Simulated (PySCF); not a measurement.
# C₃H₄F₂O₂: excited-state calculation

- system: C₃H₄F₂O₂
- method: TDA HF/def2-SVP, vertical, IEF-PCM tetrahydrofuran (non-equilibrium linear response), core orbitals frozen in the response (PySCF 2.14.0)

The geometry comes from this level: PBE0-D3(BJ)/def2-SVP.

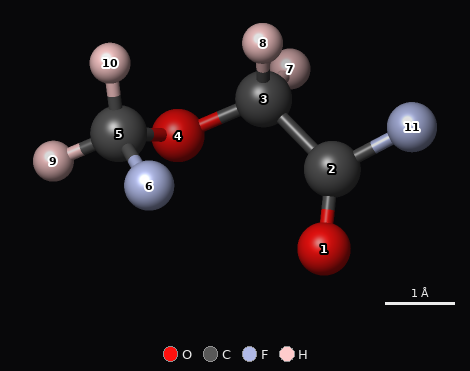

Figure 1. The input geometry (ball-and-stick view, seen at a tilt; atoms are numbered from 1 in the order of the input). Bond lengths as drawn: C–C 1.51 Å, C–F 1.34 to 1.36 Å, C–H 1.10 to 1.11 Å and C–O 1.18 to 1.39 Å.

The input
```
{"job": {"kind": "uv", "xc": "HF", "basis": "def2-SVP", "nstates": 1, "ntriplets": 4, "tda": true, "solvent": "tetrahydrofuran"}, "charge": 0, "multiplicity": 1, "parts": [{"atoms": "0-9", "charge": 1, "multiplicity": 1}, {"atoms": "10-10", "charge": -1, "multiplicity": 1}]}
O     -1.485800     1.758120    -0.124143
C     -1.590698     0.685139     0.347025
C     -0.722478    -0.533591     0.153190
O      0.389369    -0.287971    -0.643084
C      1.530155     0.064183     0.034023
F      1.378507     1.243529     0.698032
H     -1.348635    -1.296010    -0.339761
H     -0.459207    -0.935037     1.150580
H      2.324462     0.170197    -0.719757
H      1.800054    -0.702158     0.788920
F     -2.610660     0.360985     1.160709
```

The first line tells a small driver script what to run in PySCF; the rest is the geometry in Å.

Run on 1 CPU thread, shared host.

Launched with:
```bash
OMP_NUM_THREADS=1 python <driver script> task.json out
```

The program's output
```
final grid: 100736 points
cycle   1  E = -463.9280513314  dE =  1.440e+00  |g| = 1.069e+00  |ddm| = 3.310e+00
cycle   2  E = -464.0902501923  dE = -1.622e-01  |g| = 6.865e-01  |ddm| = 1.172e+00
cycle   3  E = -464.1735218729  dE = -8.327e-02  |g| = 8.520e-02  |ddm| = 4.989e-01
cycle   4  E = -464.1757190117  dE = -2.197e-03  |g| = 3.542e-02  |ddm| = 1.024e-01
cycle   5  E = -464.1761023698  dE = -3.834e-04  |g| = 1.007e-02  |ddm| = 4.403e-02
cycle   6  E = -464.1761583126  dE = -5.594e-05  |g| = 5.010e-03  |ddm| = 1.611e-02
cycle   7  E = -464.1761755230  dE = -1.721e-05  |g| = 1.411e-03  |ddm| = 1.163e-02
cycle   8  E = -464.1761769128  dE = -1.390e-06  |g| = 4.323e-04  |ddm| = 3.337e-03
cycle   9  E = -464.1761770107  dE = -9.792e-08  |g| = 1.514e-04  |ddm| = 8.524e-04
cycle  10  E = -464.1761770192  dE = -8.526e-09  |g| = 3.520e-05  |ddm| = 2.305e-04
cycle  11  E = -464.1761770199  dE = -6.343e-10  |g| = 8.993e-06  |ddm| = 6.750e-05
converged SCF energy = -464.1761770199

Static polarisability (au): isotropic 38.582, principal 32.211 39.425 44.110

Singlet excitations
state   eV       nm        f      main configurations
  1   7.1043    174.5   0.00466   H->L 0.38, H-1->L 0.28, H-2->L 0.12

Triplet excitations (Tamm-Dancoff, eV): 6.3502 6.5259 9.6167 10.5571

== part 1 alone, relaxed ==
final grid: 89136 points
cycle   1  E = -364.3325993560  dE =  1.551e+00  |g| = 1.019e+00  |ddm| = 3.200e+00
cycle   2  E = -364.5000023117  dE = -1.674e-01  |g| = 6.830e-01  |ddm| = 1.221e+00
cycle   3  E = -364.5845312485  dE = -8.453e-02  |g| = 1.257e-01  |ddm| = 5.122e-01
cycle   4  E = -364.5877488570  dE = -3.218e-03  |g| = 3.620e-02  |ddm| = 1.205e-01
cycle   5  E = -364.5881052142  dE = -3.564e-04  |g| = 9.637e-03  |ddm| = 5.137e-02
cycle   6  E = -364.5881313732  dE = -2.616e-05  |g| = 2.708e-03  |ddm| = 1.117e-02
cycle   7  E = -364.5881348074  dE = -3.434e-06  |g| = 6.927e-04  |ddm| = 4.679e-03
cycle   8  E = -364.5881350437  dE = -2.363e-07  |g| = 2.012e-04  |ddm| = 1.145e-03
cycle   9  E = -364.5881350740  dE = -3.028e-08  |g| = 7.226e-05  |ddm| = 4.211e-04
cycle  10  E = -364.5881350789  dE = -4.884e-09  |g| = 3.718e-05  |ddm| = 1.354e-04
cycle  11  E = -364.5881350802  dE = -1.352e-09  |g| = 1.843e-05  |ddm| = 6.770e-05
cycle  12  E = -364.5881350806  dE = -3.556e-10  |g| = 5.713e-06  |ddm| = 4.268e-05
converged SCF energy = -364.5881350806

Static polarisability (au): isotropic 34.914, principal 28.321 33.786 42.635

Singlet excitations
state   eV       nm        f      main configurations
  1   8.8065    140.8   0.00340   H->L 0.58, H-2->L 0.17

Triplet excitations (Tamm-Dancoff, eV): 7.2792 8.0627 8.3548 8.4023
```

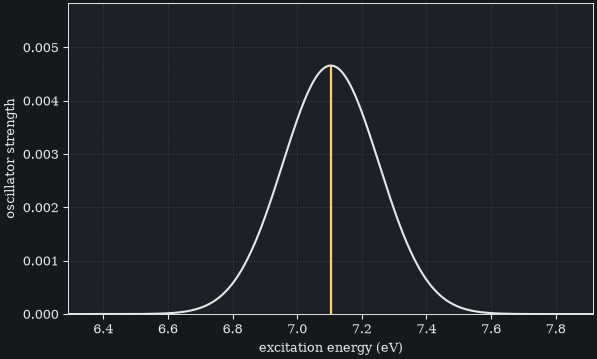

Figure 2. Computed excitations as sticks (degenerate states added up, dark ones marked on the axis), with a Gaussian envelope of 0.35 eV full width at half maximum, scaled to the tallest. Of the 1 states the lowest lies at 7.10 eV (f = 0.005); the strongest line is at 7.10 eV, or 175 nm (f = 0.005).

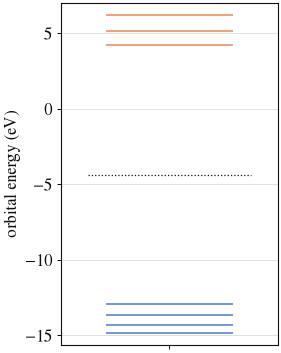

Figure 3. Orbital energies near the frontier; the dotted line parts filled from empty levels, and levels within 0.02 eV of each other stand side by side. Highest filled −12.95 eV, lowest empty 4.20 eV, 17.15 eV apart.

Key numbers

```csv
quantity,value
outcome,converged
total energy,−464.176177 hartree
HOMO,−12.95 eV
LUMO,4.20 eV
dipole moment,5.26 D
mean polarisability,38.58 a.u.
lowest singlet excitation,7.10 eV
wall time,5.2 s
peak memory,0.54 GiB
```

Hardware used: one thread of Arm Neoverse V2. The machine was shared with other jobs.
